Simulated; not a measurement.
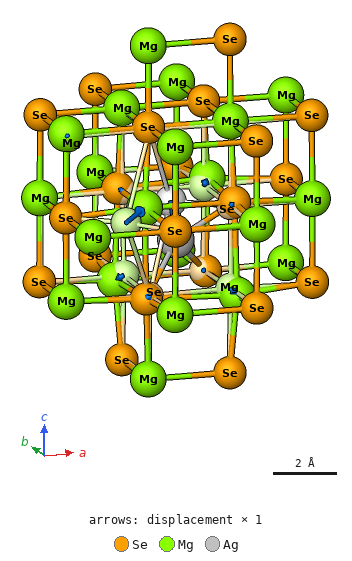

This is a relaxation of a defect cell of composition Se$_{32}$Mg$_{32}$Ag. The starting structure is drawn faded, the final one solid; blue arrows show the displacements, at their true length.

The picture is a ball-and-stick view of the atoms within 5.8 Å of the atom that moves most (axes of the cell of the calculation (origin shifted)), seen slightly off an axis.

Theory: DFT, PBEsol, PAW, plane waves. (plane-wave cutoff 420 eV; k-point mesh 1 × 1 × 1; mesh shifted by (0.25, 0.25, 0.25); collinear spin; atoms relaxed in a fixed cell; force threshold 0.03 eV/Å; at most 80 steps)

Q: What happened in the run?

A: The energy falls by 10.196 eV per cell of the calculation in 12 geometry steps. The largest force component goes from 12 to 0.025 eV/Å. The largest move is that of the Ag atom, 1.37 Å roughly along [1 1 −3]. By element the largest moves are Ag 1.37 Å, Mg 1.31 Å, Se 0.20 Å. The lattice vectors keep their values. Near-neighbour distances that change, for instance: Ag–Se 3.125 → 4.524 Å, Mg–Mg 2.273 → 3.627 Å, Ag–Se 3.589 → 2.544 Å, Mg–Se 4.032 → 3.030 Å. New bonds form: Ag–Se (3.59 → 2.54 Å), Mg–Se (3.98 → 3.03 Å), Mg–Se (4.03 → 3.03 Å). Bonds break: Ag–Se (3.13 → 4.52 Å). Bond angles that change, for instance: Se–Mg–Se 160.8° → 98.2°, Se–Mg–Se 119.5° → 171.8°, Se–Ag–Se 159.5° → 110.0°.

Time and hardware: the run behind this (65 atoms in its input, 3 SCF iterations) took 28 s of wall time on one NVIDIA GB300 GPU, with 8 threads of Arm Neoverse V2. Command: `dft run in.yaml --threads 8 --pin off --max-ram 118750MiB --runs-dir r --events-out ev --progress --plain --backend cuda --devices 0,`. The host was shared, and the program was a development build.
